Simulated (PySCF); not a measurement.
**C₃H₈AsB: a tour of settings**

Aim: see how C₃H₈AsB (`B[AsH]CC=C`) answers to the choice of functional, basis, grid and SCF options.

The runs use PySCF 2.14.0, with density-fitted response routines of our own; the level of theory stands in each step. All values are computed, except where a source is named. Atoms are numbered from 0 throughout.

1 further run of the same task is left out (for a known fault of the program).

### Step 1. The starting structure

13 atoms, charge 0, multiplicity 1; geometry from: GFN2-xTB.

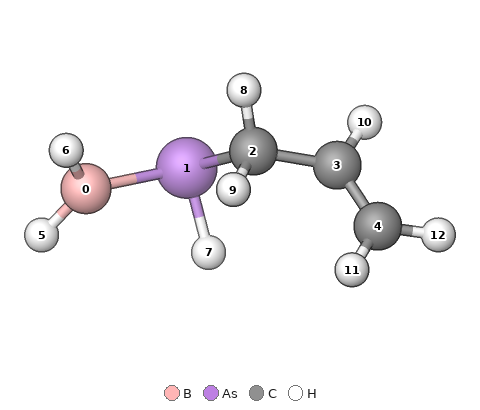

As it starts; boron pink, arsenic purple, carbon grey, hydrogen white, atoms numbered; sticks join atoms by distance.

### Step 2. Nuclear shieldings: PBE0/pcSseg-1

Job settings and geometry (Å):

```
{"job": {"kind": "nmr", "xc": "PBE0", "basis": "pcSseg-1"}, "charge": 0, "multiplicity": 1}
B      2.733989     0.136890     0.473916
As     1.247385     0.257956    -0.821897
C     -0.153669    -0.718716     0.260615
C     -1.514769    -0.341582    -0.188365
C     -2.351985     0.405083     0.512205
H      3.492565     1.017215     0.614401
H      2.943798    -0.863433     1.048398
H      0.808743     1.643392    -0.428631
H      0.027901    -1.784882     0.093608
H     -0.018172    -0.501104     1.321357
H     -1.797425    -0.694477    -1.174077
H     -2.096056     0.771711     1.493709
H     -3.326694     0.672434     0.141258
```

Level: GIAO PBE0/pcSseg-1 NMR shielding, non-relativistic, gas phase.

Command:

```sh
OMP_NUM_THREADS=1 python probes_run.py task.json out
```

The driver reads the jobs from task.json and runs them one after another.

What it wrote:

```text
coarse grid: 47832 points
cycle   1  E = -2379.0453689935  dE = -5.445e-01  |g| = 7.301e-01  |ddm| = 3.206e+00
cycle   2  E = -2379.0429481092  dE =  2.421e-03  |g| = 5.818e-01  |ddm| = 6.283e-01
cycle   3  E = -2379.0822128770  dE = -3.926e-02  |g| = 1.170e-01  |ddm| = 4.651e-01
cycle   4  E = -2379.0850329727  dE = -2.820e-03  |g| = 2.722e-02  |ddm| = 1.491e-01
cycle   5  E = -2379.0852564780  dE = -2.235e-04  |g| = 5.252e-03  |ddm| = 3.149e-02
cycle   6  E = -2379.0852628363  dE = -6.358e-06  |g| = 1.431e-03  |ddm| = 5.979e-03
final grid: 100888 points
cycle   7  E = -2379.0852445207  dE =  3.926e-07  |g| = 1.993e-03  |ddm| = 3.565e-03
cycle   8  E = -2379.0852430504  dE =  1.470e-06  |g| = 3.163e-03  |ddm| = 4.171e-03
cycle   9  E = -2379.0852455194  dE = -2.469e-06  |g| = 3.130e-04  |ddm| = 2.462e-03
cycle  10  E = -2379.0852455486  dE = -2.914e-08  |g| = 5.139e-05  |ddm| = 3.872e-04
cycle  11  E = -2379.0852455489  dE = -3.320e-10  |g| = 3.004e-06  |ddm| = 3.130e-05
converged SCF energy = -2379.0852455489

GIAO shielding tensors (ppm)
atom      isotropic    diamagn.    paramagn.     s11        s22        s33       span
  0 B       -6.298     192.920    -199.218   -132.116    -25.118    138.339    270.455
  1 As    1483.889    2877.763   -1393.874   1308.197   1385.106   1758.364    450.166
  2 C      157.087     249.031     -91.944    127.562    155.039    188.658     61.096
  3 C       41.263     255.657    -214.393    -82.600     46.419    159.971    242.571
  4 C       65.533     253.783    -188.250    -46.668     85.994    157.273    203.942
  5 H       21.612      29.145      -7.534      9.960     26.975     27.901     17.940
  6 H       21.771      29.424      -7.653      9.191     27.048     29.073     19.882
  7 H       27.859      30.447      -2.588     20.707     25.154     37.717     17.009
  8 H       28.976      30.896      -1.920     24.657     26.891     35.379     10.722
  9 H       28.478      32.656      -4.178     23.469     27.751     34.213     10.744
 10 H       25.353      30.940      -5.588     22.746     24.640     28.674      5.928
 11 H       26.413      31.626      -5.213     22.603     25.749     30.887      8.284
 12 H       26.490      28.836      -2.346     23.430     25.442     30.598      7.168
```

Wall time 20 s (1 thread of Arm Neoverse V1, shared host); peak memory 0.75 GiB.

Shifts follow as δ = σ(reference) − σ, with reference shieldings (ppm) from runs at the same level and on the same kind of geometry: 1H TMS 31.72, 13C TMS 186.9, 11B BF3·OEt2 100.1, 75As AsH3 1989. The references are single molecules in the gas phase. Shifts against hydride references such as AlH4− lie on their own scale. Atoms listed in one row are averaged.

```
 atoms                                  environment  σ (ppm)  δ (ppm)
    C3                                    alkene CH     41.3    145.7
    C4                         terminal =CH2 carbon     65.5    121.4
    C2                 allylic sp3 CH2 bonded to As    157.1     29.8
H5, H6             hydrogen on a boron bonded to As    21.69    10.03
   H10                     hydrogen on an alkene CH    25.35     6.36
   H11           hydrogen on a terminal =CH2 carbon    26.41     5.30
   H12           hydrogen on a terminal =CH2 carbon    26.49     5.23
    H7        hydrogen on an arsenic bonded to C, B    27.86     3.86
H8, H9  hydrogen on an allylic sp3 CH2 bonded to As    28.73     2.99
    B0                      boron bonded to As, 2 H     -6.3    106.4
   As1                    arsenic bonded to C, B, H     1484      505
```

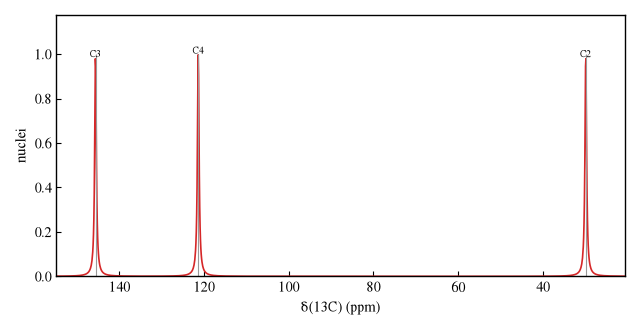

13C lines at the computed shifts, without couplings. Lines are broadened to a width of 0.46 ppm (Lorentzian).

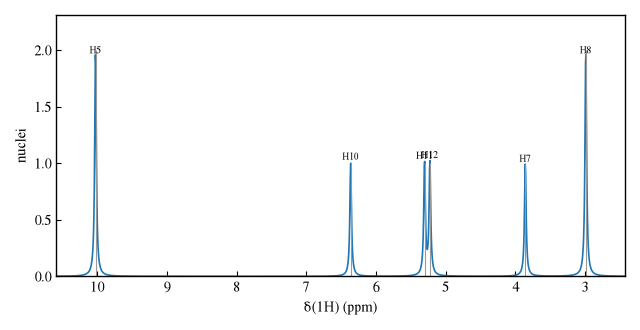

1H lines at the computed shifts, without couplings. Lines are broadened to a width of 0.03 ppm (Lorentzian).

The run also stored atomic charges by several schemes (e):

```
atoms  Mulliken    IAO  Hirshfeld  ESP fit
   B0      0.05  -0.19       0.07     0.35
  As1     -0.12   0.27       0.11    -0.24
   C2     -0.32  -0.41      -0.11     0.00
   C3     -0.21  -0.13      -0.04    -0.17
   C4     -0.15  -0.33      -0.11    -0.48
```

Mulliken charges:

B0 0.05; As1 -0.12; C2 -0.32; C3 -0.21; C4 -0.15; H5 0.02; H6 0.02; H7 0.07; H8 0.16; H9 0.14; H10 0.11; H11 0.11; H12 0.12

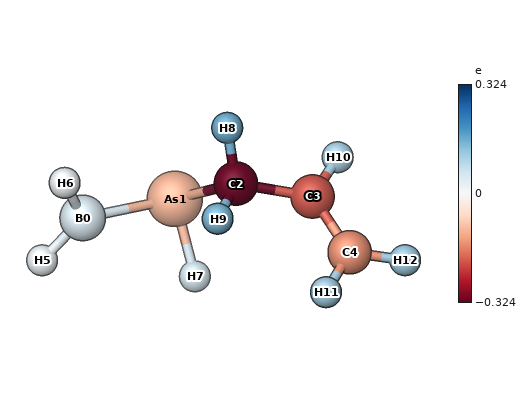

Mulliken charges, as colours on the atoms.

Mayer bond orders: B0–As1 1.15, As1–C2 0.96, C2–C3 1.04, C3–C4 1.96.

### Step 3. Ultraviolet spectrum: PBE0/def2-SVPD

Settings changed since step 2:

```diff
@@ -1,2 +1,2 @@
-{"job": {"kind": "nmr", "xc": "PBE0", "basis": "pcSseg-1"}, "charge": 0, "multiplicity": 1}
+{"job": {"kind": "uv", "xc": "PBE0", "basis": "def2-SVPD", "nstates": 6, "ntriplets": 2}, "charge": 0, "multiplicity": 1}
 B      2.733989     0.136890     0.473916
```

Level: TDDFT PBE0/def2-SVPD, vertical, gas phase, core orbitals frozen in the response.

What it wrote:

```text
coarse grid: 47832 points
cycle   1  E = -2378.9410906880  dE = -4.849e-01  |g| = 3.268e-01  |ddm| = 4.910e+00
cycle   2  E = -2378.9412303626  dE = -1.397e-04  |g| = 3.262e-01  |ddm| = 9.880e-01
cycle   3  E = -2378.9667924811  dE = -2.556e-02  |g| = 4.286e-02  |ddm| = 4.745e-01
cycle   4  E = -2378.9673377669  dE = -5.453e-04  |g| = 1.630e-02  |ddm| = 1.024e-01
cycle   5  E = -2378.9674192961  dE = -8.153e-05  |g| = 4.320e-03  |ddm| = 3.093e-02
cycle   6  E = -2378.9674237592  dE = -4.463e-06  |g| = 1.156e-03  |ddm| = 8.784e-03
final grid: 100888 points
cycle   7  E = -2378.9674118273  dE =  5.119e-07  |g| = 1.889e-03  |ddm| = 9.448e-03
cycle   8  E = -2378.9674098486  dE =  1.979e-06  |g| = 3.287e-03  |ddm| = 7.843e-03
cycle   9  E = -2378.9674128264  dE = -2.978e-06  |g| = 1.951e-04  |ddm| = 4.710e-03
cycle  10  E = -2378.9674128374  dE = -1.102e-08  |g| = 2.335e-05  |ddm| = 3.803e-04
cycle  11  E = -2378.9674128375  dE = -9.140e-11  |g| = 2.892e-06  |ddm| = 4.259e-05
converged SCF energy = -2378.9674128375

Static polarisability (au): isotropic 87.832, principal 71.629 76.547 115.319

Singlet excitations
state   eV       nm        f      main configurations
  1   4.1678    297.5   0.04649   H->L 0.57, H-1->L 0.37
  2   4.4553    278.3   0.08009   H-1->L 0.57, H->L 0.40
  3   5.7119    217.1   0.00868   H-2->L 0.70, H-3->L 0.19
  4   5.9336    209.0   0.01957   H->L+1 0.67, H-3->L 0.17, H-1->L+1 0.10
  5   6.0917    203.5   0.01549   H-3->L 0.50, H-2->L 0.24, H->L+1 0.12
  6   6.4345    192.7   0.02781   H->L+2 0.64, H-1->L+1 0.28

Triplet excitations (Tamm-Dancoff, eV): 3.1351 3.9195
```

Wall time 34 s (1 thread of Arm Neoverse V1, shared host); peak memory 0.73 GiB.

The orbitals next to the gap, with their largest atomic shares:

```
orbital     eV                       atoms
 HOMO−3  -9.44   B0 21 %, C2 17 %, C3 13 %
 HOMO−2  -9.20  As1 32 %, B0 23 %, H7 18 %
 HOMO−1  -7.40  C4 24 %, As1 22 %, C3 22 %
   HOMO  -7.13  As1 47 %, C2 12 %, B0 12 %
   LUMO  -1.93   B0 53 %, As1 18 %, H6 9 %
 LUMO+1  -0.08  C3 24 %, C4 24 %, As1 19 %
 LUMO+2   0.44  B0 24 %, As1 22 %, H7 10 %
```

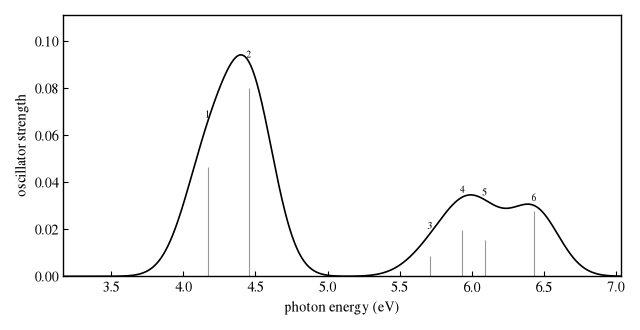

Absorption spectrum from the 6 singlet states computed; above the last one it falls off for lack of states. Lines are broadened to a width of 0.40 eV (Gaussian).

Further results of this job:

```
           property  computed
  dipole moment (D)      0.76
polarisability (Å³)     13.02
 HOMO–LUMO gap (eV)      5.20
      −ε(HOMO) (eV)      7.13
```

### Step 4. Nuclear shieldings: PBE0/def2-TZVP

Settings changed since step 3:

```diff
@@ -1,2 +1,2 @@
-{"job": {"kind": "uv", "xc": "PBE0", "basis": "def2-SVPD", "nstates": 6, "ntriplets": 2}, "charge": 0, "multiplicity": 1}
+{"job": {"kind": "nmr", "xc": "PBE0", "basis": "def2-TZVP", "pop": false}, "charge": 0, "multiplicity": 1}
 B      2.733989     0.136890     0.473916
```

Method: GIAO PBE0/def2-TZVP NMR shielding, non-relativistic, gas phase.

What it wrote:

```text
coarse grid: 47832 points
cycle   1  E = -2379.3532860310  dE = -4.418e-01  |g| = 4.815e-01  |ddm| = 2.752e+00
cycle   2  E = -2379.3494892140  dE =  3.797e-03  |g| = 4.865e-01  |ddm| = 6.008e-01
cycle   3  E = -2379.3891833698  dE = -3.969e-02  |g| = 5.777e-02  |ddm| = 3.412e-01
cycle   4  E = -2379.3901177773  dE = -9.344e-04  |g| = 1.994e-02  |ddm| = 7.913e-02
cycle   5  E = -2379.3902309308  dE = -1.132e-04  |g| = 5.806e-03  |ddm| = 1.880e-02
cycle   6  E = -2379.3902392177  dE = -8.287e-06  |g| = 1.524e-03  |ddm| = 5.507e-03
final grid: 100888 points
cycle   7  E = -2379.3902471473  dE =  1.038e-06  |g| = 2.578e-03  |ddm| = 5.195e-03
cycle   8  E = -2379.3902433357  dE =  3.812e-06  |g| = 4.592e-03  |ddm| = 5.055e-03
cycle   9  E = -2379.3902489519  dE = -5.616e-06  |g| = 2.227e-04  |ddm| = 3.105e-03
cycle  10  E = -2379.3902489664  dE = -1.443e-08  |g| = 3.713e-05  |ddm| = 2.252e-04
cycle  11  E = -2379.3902489665  dE = -1.824e-10  |g| = 3.691e-06  |ddm| = 2.496e-05
converged SCF energy = -2379.3902489665

GIAO shielding tensors (ppm)
atom      isotropic    diamagn.    paramagn.     s11        s22        s33       span
  0 B       -3.912     192.793    -196.705   -130.461    -20.962    139.686    270.147
  1 As    1519.495    2882.876   -1363.381   1349.662   1420.343   1788.479    438.818
  2 C      158.735     245.135     -86.399    129.986    156.632    189.588     59.602
  3 C       43.483     253.710    -210.227    -80.006     48.558    161.897    241.903
  4 C       70.389     253.725    -183.336    -39.832     90.109    160.892    200.724
  5 H       21.730      29.463      -7.733      9.809     27.191     28.190     18.381
  6 H       21.881      29.599      -7.718      9.107     27.299     29.236     20.129
  7 H       27.924      30.737      -2.813     20.877     25.489     37.407     16.530
  8 H       29.232      30.541      -1.309     25.176     27.287     35.233     10.057
  9 H       28.563      32.582      -4.019     23.818     27.849     34.022     10.204
 10 H       25.388      30.619      -5.231     22.486     24.929     28.749      6.263
 11 H       26.727      32.083      -5.356     22.959     26.192     31.029      8.070
 12 H       26.793      29.676      -2.883     23.882     25.848     30.650      6.768
```

Run time: 37 s. Hardware: 1 thread of Arm Neoverse V1, shared host; peak memory 0.84 GiB.

In short: σ C3 43.5, C4 70.4, C2 158.7, B0 -3.9, H5 21.81, H10 25.39 ppm (means over like atoms).

(Part 1 of 2 ends here.)
